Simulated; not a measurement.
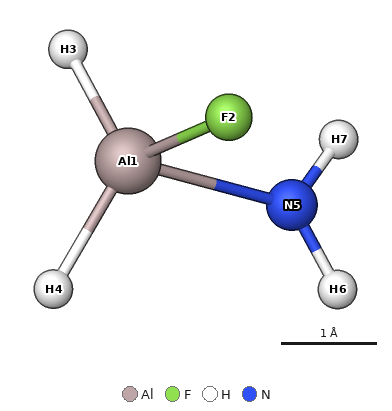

The input geometry (ball-and-stick view, seen at a tilt; atoms are numbered from 1 in the order of the input). Sticks mark near contacts. Bond lengths as drawn: Al–F 1.69 Å, Al–H 1.57 to 1.58 Å, Al–N 2.04 Å and H–N 1.02 Å.

AlNH$_{4}$F: geometry relaxation

- system: AlNH$_{4}$F, multiplicity 2
- method: UHF/def2-SVP

It belongs to a series of runs on one base structure; here: end point A relaxed. Figures and captions count atoms from 1; the log counts them from 0 in places.

## Output
```
The last accepted step is kept in [file] (removed where the run ends without a failure and the disk answers)
Engine: dft, aarch64-unknown-linux-gnu
Functional definition: HF
  exchange = exact_x
  correlation = 0
683 factors; integrals over basis functions are off by at most 4.4e-4 eV
mean field evaluation 1: about -10825.8195 eV, gradient 2.4e1 eV
mean field evaluation 2: about -10825.8227 eV, gradient 2.4e1 eV
mean field evaluation 4: about -10829.2576 eV, gradient 3.1e0 eV
mean field evaluation 8: about -10829.4500 eV, gradient 1.1e-1 eV
mean field evaluation 16: about -10824.4077 eV, gradient 1.1e1 eV
mean field -10829.45010977 eV, -397.9749510690 hartree, gradient 2.2e-5 eV, S^2 0.759185; 0 other end points of the search recorded, 0 dependent functions left out
the calculation of the forces begins
reference -10829.45010977 eV, -397.9749510690 hartree; 17, 16 occupied and 49, 50 virtual orbitals, 683 factors
relax step   1: F+E_penalty+E_count = -10829.45010977 eV  Δ(F+E_penalty+E_count) = +0.000e0 eV  max|allowed force component| = 1.246e0 eV/Å  Δτ_max = 0.0000 Å  (49 SCF iters, accepted)
these checks for a lower state are left out or cut short: starts, cluster_reference, orbital_swaps, neighbouring_geometries, increment
683 factors; integrals over basis functions are off by at most 3.9e-4 eV
mean field -10829.49340077 eV, -397.9765419839 hartree, gradient 2.3e-5 eV, S^2 0.759601; 0 other end points of the search recorded, 0 dependent functions left out
the calculation of the forces begins
reference -10829.49340077 eV, -397.9765419839 hartree; 17, 16 occupied and 49, 50 virtual orbitals, 683 factors
relax step   2: F+E_penalty+E_count = -10829.49340077 eV  Δ(F+E_penalty+E_count) = -4.329e-2 eV  max|allowed force component| = 2.211e0 eV/Å  Δτ_max = 0.1949 Å  (36 SCF iters, accepted)
these checks for a lower state are left out or cut short: starts, cluster_reference, orbital_swaps, neighbouring_geometries, increment
683 factors; integrals over basis functions are off by at most 3.9e-4 eV
mean field evaluation 32: about -10829.5611 eV, gradient 8.3e-2 eV
mean field -10829.56499246 eV, -397.9791729299 hartree, gradient 1.6e-5 eV, S^2 0.759432; 0 other end points of the search recorded, 0 dependent functions left out
the calculation of the forces begins
reference -10829.56499246 eV, -397.9791729299 hartree; 17, 16 occupied and 49, 50 virtual orbitals, 683 factors
relax step   3: F+E_penalty+E_count = -10829.56499246 eV  Δ(F+E_penalty+E_count) = -7.159e-2 eV  max|allowed force component| = 1.311e0 eV/Å  Δτ_max = 0.0712 Å  (36 SCF iters, accepted)
these checks for a lower state are left out or cut short: starts, cluster_reference, orbital_swaps, neighbouring_geometries, increment
683 factors; integrals over basis functions are off by at most 3.5e-4 eV
mean field -10829.57089059 eV, -397.9793896822 hartree, gradient 2.1e-5 eV, S^2 0.759125; 0 other end points of the search recorded, 0 dependent functions left out
the calculation of the forces begins
reference -10829.57089059 eV, -397.9793896822 hartree; 17, 16 occupied and 49, 50 virtual orbitals, 683 factors
relax step   4: F+E_penalty+E_count = -10829.57089059 eV  Δ(F+E_penalty+E_count) = -5.898e-3 eV  max|allowed force component| = 8.052e-1 eV/Å  Δτ_max = 0.0695 Å  (36 SCF iters, accepted)
these checks for a lower state are left out or cut short: starts, cluster_reference, orbital_swaps, neighbouring_geometries, increment
683 factors; integrals over basis functions are off by at most 3.9e-4 eV
mean field -10829.59484726 eV, -397.9802700737 hartree, gradient 2.5e-5 eV, S^2 0.759163; 0 other end points of the search recorded, 0 dependent functions left out
the calculation of the forces begins
reference -10829.59484726 eV, -397.9802700737 hartree; 17, 16 occupied and 49, 50 virtual orbitals, 683 factors
relax step   5: F+E_penalty+E_count = -10829.59484726 eV  Δ(F+E_penalty+E_count) = -2.396e-2 eV  max|allowed force component| = 1.551e-1 eV/Å  Δτ_max = 0.0389 Å  (32 SCF iters, accepted)
these checks for a lower state are left out or cut short: starts, cluster_reference, orbital_swaps, neighbouring_geometries, increment
683 factors; integrals over basis functions are off by at most 3.9e-4 eV
mean field -10829.59909819 eV, -397.9804262925 hartree, gradient 3.2e-5 eV, S^2 0.759029; 0 other end points of the search recorded, 0 dependent functions left out
the calculation of the forces begins
reference -10829.59909819 eV, -397.9804262925 hartree; 17, 16 occupied and 49, 50 virtual orbitals, 683 factors
relax step   6: F+E_penalty+E_count = -10829.59909819 eV  Δ(F+E_penalty+E_count) = -4.251e-3 eV  max|allowed force component| = 8.062e-2 eV/Å  Δτ_max = 0.0477 Å  (29 SCF iters, accepted)
these checks for a lower state are left out or cut short: starts, cluster_reference, orbital_swaps, neighbouring_geometries, increment
683 factors; integrals over basis functions are off by at most 3.7e-4 eV
mean field -10829.60045923 eV, -397.9804763098 hartree, gradient 2.9e-5 eV, S^2 0.759041; 0 other end points of the search recorded, 0 dependent functions left out
the calculation of the forces begins
reference -10829.60045923 eV, -397.9804763098 hartree; 17, 16 occupied and 49, 50 virtual orbitals, 683 factors
relax step   7: F+E_penalty+E_count = -10829.60045923 eV  Δ(F+E_penalty+E_count) = -1.361e-3 eV  max|allowed force component| = 2.143e-2 eV/Å  Δτ_max = 0.0892 Å  (33 SCF iters, accepted)
683 factors; integrals over basis functions are off by at most 3.7e-4 eV
mean field evaluation 64: about -10824.5837 eV, gradient 2.5e1 eV
```

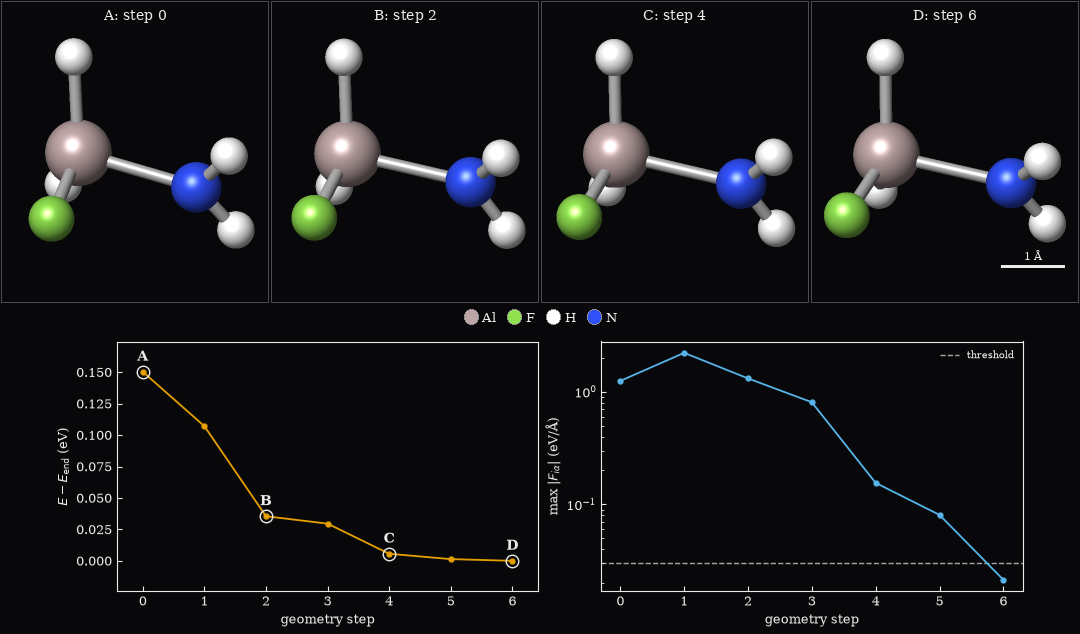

Frames of the relaxation (ball-and-stick view, seen at a tilt) above the curves, on which the letters mark them (the first geometry is step 0 here and step 1 in the log).

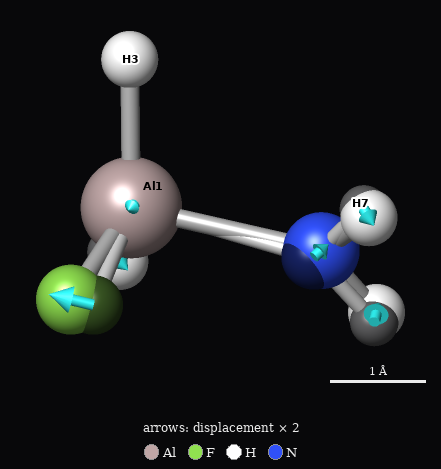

Start (faint) and end (solid) with the displacements as teal arrows, magnified 2 times (ball-and-stick view, seen at a tilt). The two geometries are laid on each other by the best rigid fit. The energy falls by 0.150 eV in 6 geometry steps. The largest force component goes from 1.2 to 0.021 eV/Å. F2 moves most after the best rigid fit: 0.24 Å. Largest moves by element: F 0.24 Å, H 0.17 Å, N 0.11 Å, Al 0.07 Å. Distances before and after: Al1–N5 2.036 → 2.093 Å, Al1–F2 1.691 → 1.678 Å, Al1–H4 1.574 → 1.585 Å, Al1–H3 1.578 → 1.586 Å. Among the angles that change: F2–Al1–N5 83.2° → 95.1°, H4–Al1–N5 107.0° → 100.7°, Al1–N5–H6 131.2° → 125.8°. (Atoms are counted from 1 in the order of the input.)

```
mean field -10829.60045923 eV, -397.9804763098 hartree, gradient 2.9e-5 eV, S^2 0.759041; 2 other end points of the search recorded, 0 dependent functions left out
the calculation of the forces begins
reference -10829.60045923 eV, -397.9804763098 hartree; 17, 16 occupied and 49, 50 virtual orbitals, 683 factors
Total energy: -10829.60045923 eV, -397.9804763098 hartree
Atom 0 at    -0.057346     0.188010     0.776070 Å, force    -0.004424     0.018296     0.015107 eV/Å
Atom 1 at    -0.481369     1.787961     1.050704 Å, force     0.004039    -0.010125    -0.005228 eV/Å
Atom 2 at     1.436974    -0.049391     0.301949 Å, force     0.005926    -0.007530    -0.000274 eV/Å
Atom 3 at    -1.234042    -0.771664     0.320727 Å, force    -0.006247    -0.003000    -0.002098 eV/Å
Atom 4 at     0.092255    -0.317061     2.801888 Å, force     0.004314     0.021429    -0.001888 eV/Å
Atom 5 at    -0.602842    -0.819104     3.339989 Å, force     0.005656    -0.015558    -0.000747 eV/Å
Atom 6 at     0.846371    -0.018749     3.408673 Å, force    -0.009264    -0.003511    -0.004872 eV/Å
Dipole moment:     0.150935    -0.545826     1.092226 e Å
```

## Trajectory as extended XYZ (Å, eV, eV/Å), 7 frames, from step=1 to step=7
```
7
Properties=species:S:1:pos:R:3:forces:R:3 step=1 energy=-10829.45011
Al   -0.0474    0.1205    0.7715   -0.2299   0.6284   0.0812
F    -0.4972    1.6737    1.2647   -0.0480   0.2214  -0.5251
H     1.4422   -0.0406    0.2770    0.1261  -0.0458   0.0279
H    -1.1866   -0.7980    0.1912   -0.1120  -0.1107   0.0045
N     0.0352   -0.2289    2.7752    0.6099  -1.2463   0.9860
H    -0.6342   -0.6639    3.4089   -0.0451   0.3200  -0.3291
H     0.8879   -0.0628    3.3114   -0.3009   0.2330  -0.2453
7
Properties=species:S:1:pos:R:3:forces:R:3 step=2 energy=-10829.49340
Al   -0.0576    0.1455    0.7771    0.0051   0.1700  -0.2578
F    -0.5046    1.7220    1.1947    0.0640  -0.3071  -0.0368
H     1.4389   -0.0310    0.2863    0.0256   0.0359   0.0062
H    -1.2015   -0.7855    0.2034   -0.0650   0.0176   0.0504
N     0.1089   -0.4086    2.7582    0.0338   0.7866   2.2113
H    -0.6551   -0.6338    3.4267    0.6957  -0.0420  -0.9841
H     0.8711   -0.0086    3.3536   -0.7593  -0.6611  -0.9893
7
Properties=species:S:1:pos:R:3:forces:R:3 step=3 energy=-10829.56499
Al   -0.0541    0.1485    0.7727   -0.0825   0.3078  -0.0951
F    -0.5025    1.7296    1.1615    0.0445  -0.1812  -0.1103
H     1.4432   -0.0291    0.2866    0.0285  -0.0170   0.0219
H    -1.2084   -0.7842    0.2231   -0.0306  -0.0287   0.0405
N     0.0873   -0.3433    2.7765    0.0786  -0.0263   1.3113
H    -0.6418   -0.6827    3.4176    0.3682   0.1376  -0.6353
H     0.8762   -0.0388    3.3620   -0.4067  -0.1922  -0.5330
7
Properties=species:S:1:pos:R:3:forces:R:3 step=4 energy=-10829.57089
Al   -0.0615    0.1961    0.7364    0.2764  -0.8052   0.3499
F    -0.5078    1.7436    1.1208   -0.1987   0.6538  -0.0212
H     1.4448   -0.0293    0.2924   -0.0323   0.0736  -0.0813
H    -1.2076   -0.8046    0.2895   -0.0232   0.0812  -0.0630
N     0.0996   -0.3275    2.8062    0.1428   0.1517  -0.3191
H    -0.6565   -0.7015    3.3613   -0.0042  -0.0602   0.1487
H     0.8890   -0.0768    3.3934   -0.1607  -0.0950  -0.0140
7
Properties=species:S:1:pos:R:3:forces:R:3 step=5 energy=-10829.59485
Al   -0.0565    0.1784    0.7686    0.0036  -0.0431   0.0494
F    -0.5094    1.7592    1.0851   -0.0337   0.1215  -0.0382
H     1.4425   -0.0249    0.2932    0.0095  -0.0089   0.0265
H    -1.2105   -0.7896    0.2753   -0.0073  -0.0105   0.0291
N     0.0854   -0.3095    2.8072    0.0275  -0.1446   0.1551
H    -0.6399   -0.7286    3.3831    0.1140   0.0911  -0.1369
H     0.8883   -0.0850    3.3874   -0.1136  -0.0055  -0.0851
7
Properties=species:S:1:pos:R:3:forces:R:3 step=6 energy=-10829.59910
Al   -0.0589    0.1905    0.7763    0.0023   0.0049   0.0102
F    -0.5138    1.7826    1.0437   -0.0003  -0.0022  -0.0023
H     1.4436   -0.0238    0.3190    0.0111  -0.0034  -0.0182
H    -1.2165   -0.7900    0.3165   -0.0064  -0.0028  -0.0088
N     0.0937   -0.3169    2.7988   -0.0027   0.0126   0.0806
H    -0.6350   -0.7465    3.3562    0.0111  -0.0042  -0.0285
H     0.8868   -0.0959    3.3895   -0.0151  -0.0049  -0.0330
7
Properties=species:S:1:pos:R:3:forces:R:3 step=7 energy=-10829.60046
Al   -0.0573    0.1880    0.7761   -0.0044   0.0183   0.0151
F    -0.4814    1.7880    1.0507    0.0040  -0.0101  -0.0052
H     1.4370   -0.0494    0.3019    0.0059  -0.0075  -0.0003
H    -1.2340   -0.7717    0.3207   -0.0062  -0.0030  -0.0021
N     0.0923   -0.3171    2.8019    0.0043   0.0214  -0.0019
H    -0.6028   -0.8191    3.3400    0.0057  -0.0156  -0.0007
H     0.8464   -0.0187    3.4087   -0.0093  -0.0035  -0.0049
```

This output came from the following input.

## The input
```yaml
crystal:
  periodic: [false, false, false]
  atoms:
    - { symbol: Al, position_ang: [-0.047354, 0.120547, 0.771533] }
    - { symbol: F, position_ang: [-0.497239, 1.673704, 1.264725] }
    - { symbol: H, position_ang: [1.442235, -0.040616, 0.277023] }
    - { symbol: H, position_ang: [-1.186552, -0.798013, 0.191166] }
    - { symbol: "N", position_ang: [0.035231, -0.228931, 2.775223] }
    - { symbol: H, position_ang: [-0.634228, -0.66387, 3.408885] }
    - { symbol: H, position_ang: [0.887908, -0.062821, 3.311445] }
magnetization:
  spin_polarized: true
  initial_magnetization: 1
basis:
  gaussian: { orbitals: def2-SVP }
hamiltonian:
  xc: hf
relax:
  f_tol: 0.03
  max_steps: 50
```

Command:
```bash
dft run input.yaml --threads 2 --pin off --max-ram 3072MiB --backend cpu --events-out ev --progress --plain --runs-dir out
```

## Summary

```csv
quantity,value
outcome,converged
total energy,−10829.6005 eV
mean-field energy,−10829.6005 eV
⟨S²⟩,0.759
largest force (length of the vector) at the end,0.024 eV/Å
hardware,"2 threads of Arm Neoverse V1, 24 GiB of memory available, shared host"
wall time,4.9 s (CPU time 8.9 s)
peak memory,0.12 GiB
```
